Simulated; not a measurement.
# Layer-resolved density of states of three layers of 2H-WSe₂

The density of states of three layers of 2H-WSe₂, projected onto the atoms of each layer (PBE-D3(BJ), 18 × 18 k-points in the plane). Symbols along the top name the layers, the dashed line is the valence edge. The brightest or darkest 1 % of values share one colour.

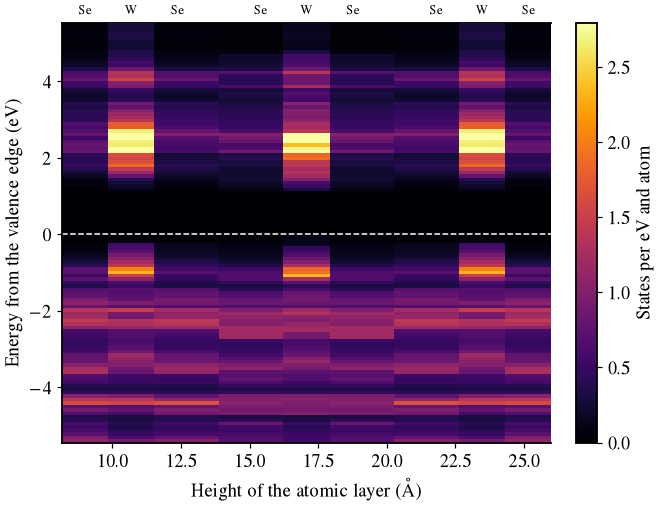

On this mesh of k-points the gap is 1.14 eV, and no layer has states in it. In the top 1 eV of the valence band the W layers at 10.7 and 23.5 Å have the most states per atom (0.92 per eV), in the lowest 1 eV of the conduction band the W layer at 17.1 Å (1.16). Spin–orbit coupling is left out.

Unless a measurement is named, the values are calculated.

Cost of the run (SCF, bands and DOS, PBE-D3(BJ), WSe2, 9 atoms, k-mesh 18×18×1, cutoff 420 eV): 39 s of wall time on 4 threads of Intel Xeon Platinum 8375C at 2.90GHz (Ice Lake), shared host.
